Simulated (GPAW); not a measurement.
**Run report: GeH$_{2}$IF, property calculation**

System: GeH$_{2}$IF, SMILES [F][GeH2][I].
Method: PBE/dzp, RKS, scalar-relativistic datasets (GPAW 26.7.0).

The geometry comes from this level: GFN2-xTB.

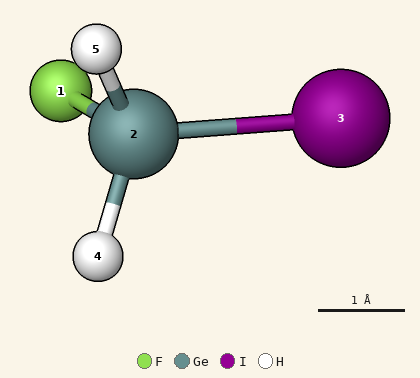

*The structure as given in the input (ball-and-stick view, seen at a tilt; atoms are numbered from 1 in the order of the input). Sticks mark near contacts.*

Bond lengths as drawn: F–Ge 1.74 Å, Ge–H 1.50 Å and Ge–I 2.47 Å.

Results in brief

| quantity | value |
| --- | --- |
| outcome | converged |
| energy relative to the program's reference atoms | −15.5132 eV |
| basis functions | 49 |
| largest force | 1.425 eV/Å |
| HOMO | −6.42 eV |
| LUMO | −1.67 eV |
| dipole moment | 2.14 D |
| hardware | 1 thread of Arm Neoverse V2, 24 GiB of memory available, shared host |
| wall time | 5.7 s |
| peak memory | 0.41 GiB |

Notes

On so coarse a grid the energy depends on the position of the molecule, which gives spurious forces.

Input (sp.py)
```python
import numpy as np
from ase.io import read
from ase.units import Debye
from gpaw import GPAW

atoms = read('molecule.sdf')
atoms.center(vacuum=4.5)

calc = GPAW(mode='lcao',
            basis='dzp',
            h=0.22,
            xc='PBE',
            maxiter=100,
            symmetry='off',
            txt='molecule.txt')
atoms.calc = calc

energy = atoms.get_potential_energy()
print(f'Energy = {energy:.5f} eV')
forces = atoms.get_forces()
print('Forces (eV/Ang)')
for symbol, f in zip(atoms.symbols, forces):
    print(f'{symbol:2} {f[0]:9.4f} {f[1]:9.4f} {f[2]:9.4f}')
dipole = atoms.get_dipole_moment() / Debye
print(f'Dipole = {np.linalg.norm(dipole):.3f} D')
homo, lumo = calc.get_homo_lumo()
print(f'HOMO = {homo:.3f} eV')
print(f'LUMO = {lumo:.3f} eV')
print(f'Gap: {lumo - homo:.3f} eV')
```

File molecule.sdf
```

     RDKit          3D

  5  4  0  0  0  0  0  0  0  0999 V2000
   -0.2421   -0.7928    1.4753 F   0  0  0  0  0  0  0  0  0  0  0  0
    0.1878   -0.0693   -0.0463 Ge  0  0  0  0  0  4  0  0  0  0  0  0
   -1.7005    1.3652   -0.7522 I   0  0  0  0  0  0  0  0  0  0  0  0
    0.3506   -1.2483   -0.9607 H   0  0  0  0  0  0  0  0  0  0  0  0
    1.4042    0.7452    0.2838 H   0  0  0  0  0  0  0  0  0  0  0  0
  2  1  1  0
  3  2  1  0
  4  2  1  0
  5  2  1  0
M  END
$$$$
```

Launched with:
```bash
python sp.py > sp.log
```

What the program printed
```
Energy = -15.51317 eV
Forces (eV/Ang)
F    -0.5246   -0.2840    1.2936
Ge   -0.1162    0.2429   -0.3053
I    -0.5472    0.4632   -0.2805
H     0.1693   -0.6753   -0.8195
H     0.9060    0.6688    0.0626
Dipole = 2.137 D
HOMO = -6.421 eV
LUMO = -1.668 eV
Gap: 4.753 eV
```

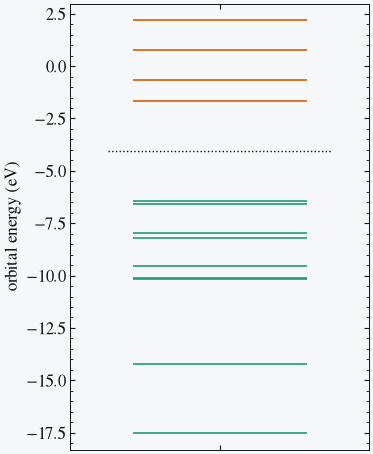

*Orbital energies near the frontier; the dotted line parts filled from empty levels, and levels within 0.02 eV of each other stand side by side.*

Highest filled −6.42 eV, lowest empty −1.67 eV, 4.75 eV apart.
